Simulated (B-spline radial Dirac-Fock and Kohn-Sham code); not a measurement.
Neutral Fm in the configuration [Rn] 5f13 7s1, which is not the ground configuration. Method: Thomson × f² and Klein–Nishina × S on Dirac–Fock densities, without anomalous dispersion (computed with a radial B-spline solver).

A figure with this caption is to be made: «Coherent and incoherent photon scattering cross sections against photon energy, computed at the marked points and joined by straight lines.» What will it show?

Coherent scattering falls from 6420 b at 1.00 keV to 7.16 b at 500 keV. Incoherent scattering is largest at 100 keV among the points computed (40.4 b), and it overtakes the coherent part between 200 keV and 500 keV.

The result:

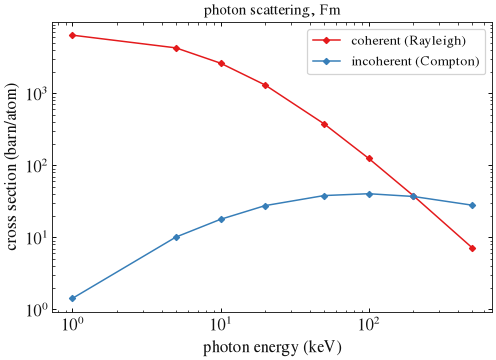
